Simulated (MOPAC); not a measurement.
# Excited-state calculation of C₄H₂F₄

C₄H₂F₄, set up with PM6-ORG, closed shell, dispersion built in, in an applied electric field, COSMO solvent benzene (MOPAC 23.2.5).

The geometry: force field.

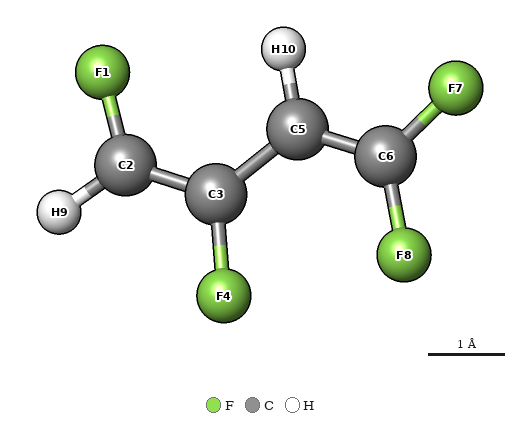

*The input geometry (ball-and-stick view, seen at a tilt; atoms are numbered from 1 in the order of the input).*

Bond lengths as drawn: C–C 1.31 to 1.42 Å, C–F 1.29 to 1.39 Å and C–H 1.10 to 1.11 Å.

**What the run reported**

| quantity | value |
| --- | --- |
| outcome | refused by the program |
| hardware | 1 thread of Arm Neoverse N1, 90 GiB of memory available, shared host |

Some settings of this run were drawn to be unusual or wrong. The program refused the input: “Maximum size of open space = 29 M.O.s”

**Input (c4h2f4.mop)**
```
C.I.=(30,2) ITRY=85 MECI SCFCRT=1D-12 FIELD=(0,0,0.05) EPS=2.27 1SCF PM6-ORG AUX(PRECISION=9) THREADS=1
PM6-ORG excited

F     0.000000  0    0.000000  0    0.000000  0   0   0   0
C     1.293448  1    0.000000  0    0.000000  0   1   0   0
C     1.346425  1  123.444570  1    0.000000  0   2   1   0
F     1.385506  1  115.170690  1  174.651210  1   3   2   1
C     1.422339  1  125.479410  1    1.214510  1   3   2   1
C     1.311927  1  126.125740  1  178.870900  1   5   3   2
F     1.325947  1  120.263530  1  179.444540  1   6   5   3
F     1.363317  1  120.275410  1   -2.939760  1   6   5   3
H     1.109010  1  107.997680  1  179.839200  1   2   1   3
H     1.101244  1  119.245430  1    1.185450  1   5   6   7
```

Launched with:
```bash
mopac c4h2f4.mop
```

**What the program printed**
```
MOPAC v23.2.5
PM6-ORG CALCULATION RESULTS

 *  PM6-ORG    - The PM6-ORG Hamiltonian to be used
 *  FIELD      - AN EXTERNAL ELECTRIC FIELD IS TO BE USED
 *  C.I.=(N,M) - 2 DOUBLY FILLED LEVELS USED IN A C.I. INVOLVING 30 M.O.'S
 *  EPS=2.27   - USE COSMO IMPLICIT SOLVATION MODEL
 *  1SCF       - DO 1 SCF AND THEN STOP
 *  THREADS=1  - MULTI-THREADING NOT USED
 *  SCFCRT     - DEFAULT SCF CRITERION REPLACED BY   0.100E-11
 *  ITRY=      - DO A MAXIMUM OF    85 ITERATIONS FOR SCF
 *  AUX        - OUTPUT AUXILIARY INFORMATION
 *  MECI       - M.E.C.I. WORKING TO BE PRINTED
 *
 *      Maximum size of open space = 29 M.O.s
 *      Size requested: 30
 *

          Maximum size of open space = 29 M.O.s
 *
 *  Errors detected in keywords.  Job stopped here to avoid wasting time.
 *

 *                                                                            *
 *     Error and normal termination messages reported in this calculation     *
 *                                                                            *
 * Maximum size of open space = 29 M.O.s                                      *
 * JOB ENDED NORMALLY                                                         *
 *                                                                            *

 TOTAL JOB TIME:             0.00 SECONDS

 == MOPAC DONE ==
```
